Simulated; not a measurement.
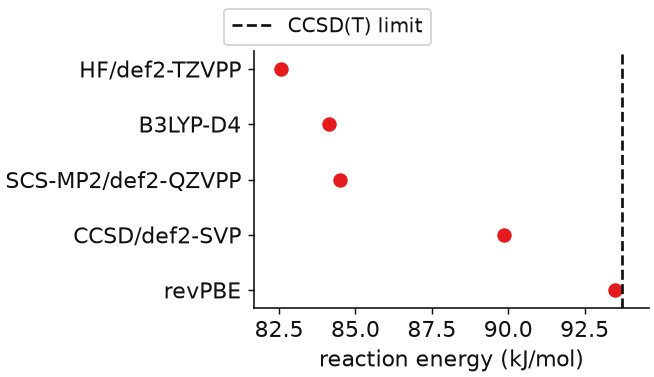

Electronic reaction energy of GaAsH₄ ([GaH2][AsH2]) + CH₄O (CO) → CH₅AsO (CO[AsH2]) + GaH₃ ([GaH3]) (SMILES in brackets) at several levels (functionals in def2-TZVPP unless a basis is named), isolated molecules at PBE0-D4 triple-zeta geometries, minima by their frequencies, no zero-point or thermal terms. The line is frozen-core CCSD(T) at the basis limit (MP2 extrapolated from triple and quadruple zeta, plus CCSD(T) less MP2 in a smaller set). No dispersion term is added to revPBE. The distance of SCS-MP2/def2-QZVPP and CCSD/def2-SVP to the limit includes basis error. The limit lies 5.6 kJ/mol from CCSD(T)/def2-TZVPP, so the line itself is uncertain by a part of that.

Question: What range do the values span, the line included?

Answer: From 82.6 kJ/mol (HF/def2-TZVPP) to 93.7 kJ/mol (CCSD(T) limit).

Question: Give the values.

Answer:
```tsv
level	kJ/mol	less CCSD(T) limit
HF/def2-TZVPP	82.6	−11.2
B3LYP-D4	84.1	−9.6
SCS-MP2/def2-QZVPP	84.5	−9.2
CCSD/def2-SVP	89.9	−3.9
revPBE	93.5	−0.2
CCSD(T) limit	93.7	0.0
```

Note: no scalar relativity up to krypton; outer-core shells are correlated without core-valence functions, which makes the correlated values less sure.
